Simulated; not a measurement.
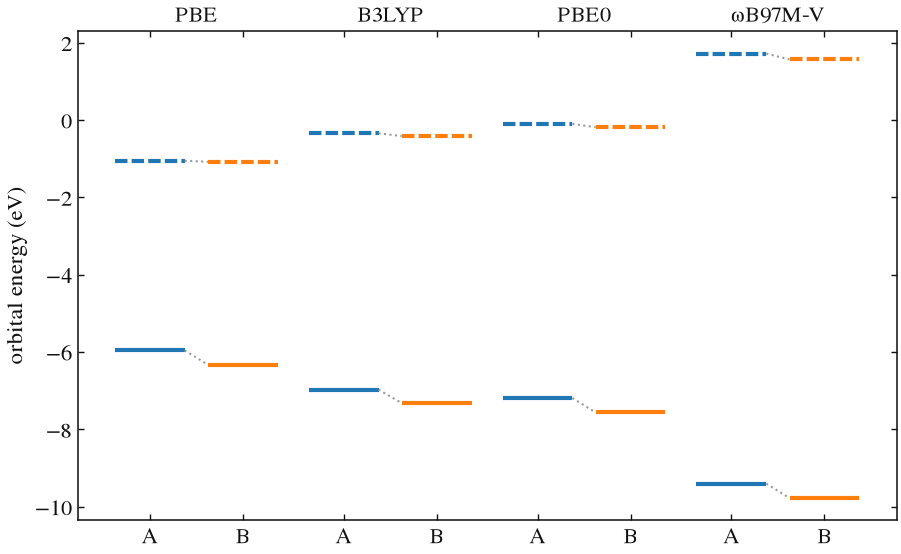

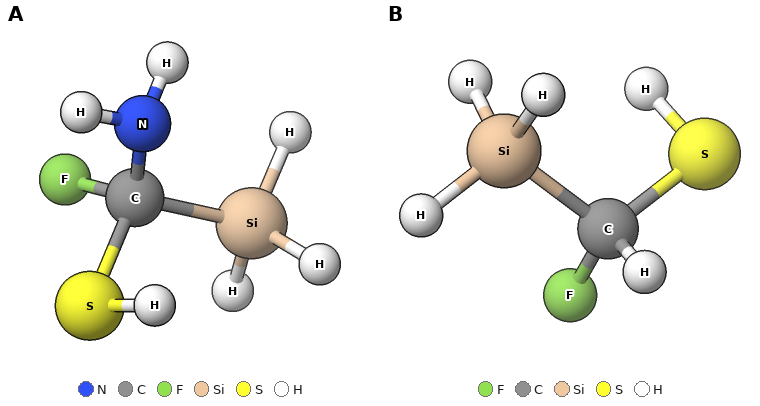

One change: A, CH₆FNSSi (SMILES N[C@@](F)([SiH3])S), becomes B, CH₅FSSi (SMILES F[C@H]([SiH3])S). NH₂ on C is replaced by H. HOMO (solid) and LUMO (dashed) computed in def2-TZVPP at PBE0-D4/def2-TZVP geometries, both minima by their frequencies, gas phase. Empty levels above zero depend strongly on the basis.

What does the change do to HOMO and LUMO?

PBE: the HOMO falls by 0.37 eV, the LUMO falls by 0.03 eV, and the separation goes from 4.90 to 5.25 eV. B3LYP: the HOMO falls by 0.35 eV, the LUMO falls by 0.07 eV, and the separation goes from 6.63 to 6.91 eV. PBE0: the HOMO falls by 0.37 eV, the LUMO falls by 0.08 eV, and the separation goes from 7.09 to 7.38 eV. ωB97M-V: the HOMO falls by 0.37 eV, the LUMO falls by 0.15 eV, and the separation goes from 11.12 to 11.34 eV.

Do the functionals agree on the effect?

They agree on the direction for both levels; the HOMO shift lies between −0.37 and −0.35 eV and the LUMO shift between −0.15 and −0.03 eV, while the separations themselves differ by up to 6.2 eV between functionals.
